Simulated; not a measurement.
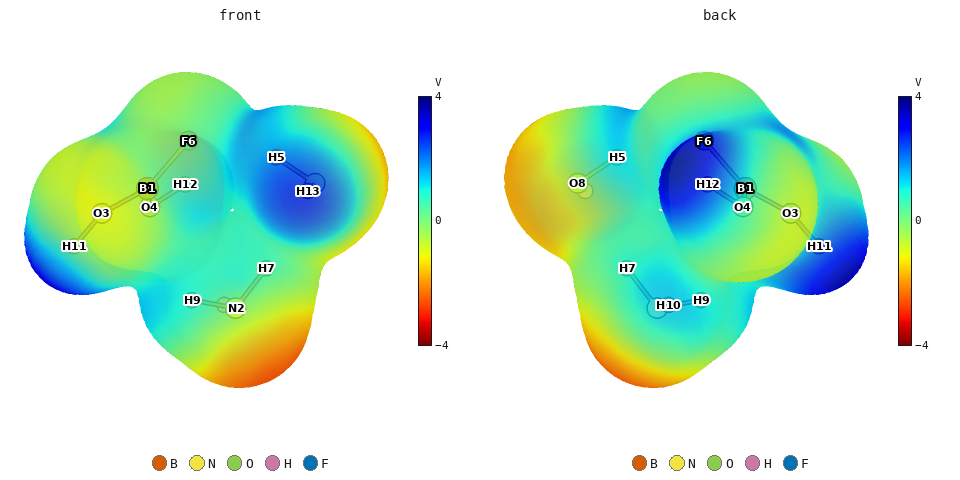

*BFH₂O₂···NH₃···H₂O. The molecular electrostatic potential painted on the density surface at 0.004 e/bohr³, seen from the front and from behind; red is negative and blue positive.*

Theory: RKS PBE-D4/def2-SVP.

The calculation's input:

```
crystal:
  periodic: [false, false, false]
  atoms:
    - { symbol: B, position_ang: [-1.353368, 0.045382, -0.393466] }
    - { symbol: "N", position_ang: [1.318099, -0.939971, -0.552835] }
    - { symbol: O, position_ang: [-1.864885, -1.167881, -0.048662] }
    - { symbol: O, position_ang: [-1.345757, 0.504691, -1.681123] }
    - { symbol: H, position_ang: [0.833914, 1.420986, 1.723901] }
    - { symbol: F, position_ang: [-0.977424, 0.877205, 0.645137] }
    - { symbol: H, position_ang: [1.447195, -0.206485, 0.151211] }
    - { symbol: O, position_ang: [1.791431, 1.277473, 1.829494] }
    - { symbol: H, position_ang: [0.633607, -1.613744, -0.19385] }
    - { symbol: H, position_ang: [0.921046, -0.509178, -1.394031] }
    - { symbol: H, position_ang: [-2.1879, -1.655147, -0.827205] }
    - { symbol: H, position_ang: [-1.036989, 1.427251, -1.725061] }
    - { symbol: H, position_ang: [1.821131, 0.539418, 2.46659] }
basis:
  gaussian: { orbitals: def2-SVP }
hamiltonian:
  xc: pbe
  dispersion: d4
relax:
  f_tol: 0.03
  max_steps: 50
output:
  orbitals: {}
```

Launched as:

```sh
dft run input.yaml --threads 4 --pin off --max-ram 5120MiB --backend cpu --events-out ev --progress --plain --runs-dir out
```

The fields are those of the run's last geometry, not of the input's.

Q: Describe the electrostatic potential map.

A: The most negative region (about −2.5 V) lies over N2, the most positive (about +3.7 V) over H11 and H12. N2 is a likely acceptor of a hydrogen bond.

Run time: the PBE-D4/def2-SVP relaxation behind this (13 atoms in its input) took 18 s on 4 threads of Arm Neoverse N1, with a peak memory of 0.16 GiB. The host was shared, and the program was a development build.
